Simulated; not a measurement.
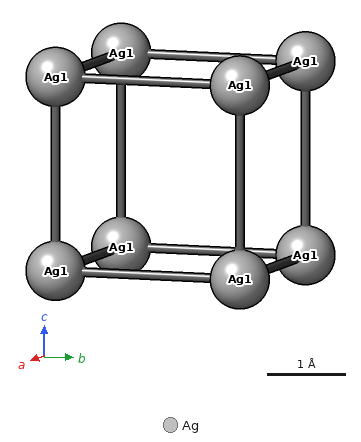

Figure 1. The input geometry (ball-and-stick view of the cell of the calculation, seen slightly off an axis; atoms are numbered from 1 in the order of the input). An atom can appear more than once, as a periodic image.

Single-point calculation, with input and output: Ag

System: Ag (1 atom in the cell).
Method: DFT, PBEsol, plane waves, PAW.

Input:
```yaml
crystal:
  lattice:
    - [2.5337432273, 0.0, 0.0]
    - [0.0, 2.5337432273, 0.0]
    - [0.0, 0.0, 2.5337432273]
  atoms:
    - { symbol: AGx, position: [0.0, 0.0, 0.0] }
kpoints:
  mp_grid: { grid: [16, 16, 16] }
scf:
  occupations: { method: fermi_dirac, width: 0.05 }
  max_iter: 80
hamiltonian:
  xc: pbesol
  pseudopotentials: { kind: paw }
output:
  forces: true
  stress: true
  eigenvalues: true
  populations: true
```

Launched with:
```bash
dft run input.yaml --threads 1 --pin off --max-ram 2048MiB --backend cpu --events-out ev --progress --plain --runs-dir out
```

The program's output:
```
Error: YAML parse error: error: line 7 column 17: `AGx` is not an element symbol (H … Og, case-exact)
 --> <input>:7:17
  |
5 |     - [0.0, 0.0, 2.5337432273]
6 |   atoms:
7 |     - { symbol: AGx, position: [0.0, 0.0, 0.0] }
  |                 ^ `AGx` is not an element symbol (H … Og, case-exact)
8 | kpoints:
9 |   mp_grid: { grid: [16, 16, 16] }
  |
```

What the run reported:

```tsv
quantity	value
outcome	refused by the program
space group (tolerance 0.01 Å)	Pm-3m (221)
hardware	1 thread of Arm Neoverse V1, 112 GiB of memory available, shared host
```

The input was spoiled on purpose: an unknown element (`crystal.atoms[0].symbol`). The program refused the input: “YAML parse error: error: line 7 column 17: `AGx` is not an element symbol (H … Og, case-exact) --> <input>:7:17 | 5 | - [0.0, 0.0, 2.5337432273] 6 | atoms: 7 | - { symbol: AGx, position: [0.0, 0.0, 0.0] } | ^ `AGx` is not an element symbol (H … Og, case-exact) 8 | kpoints: 9 | mp_grid: { grid: [16, 16, 16] } |”

Run time: the run behind this lasted 0.02 s of wall time on one thread of Arm Neoverse V1. The machine was shared, so the time is rough. The program was a development build.
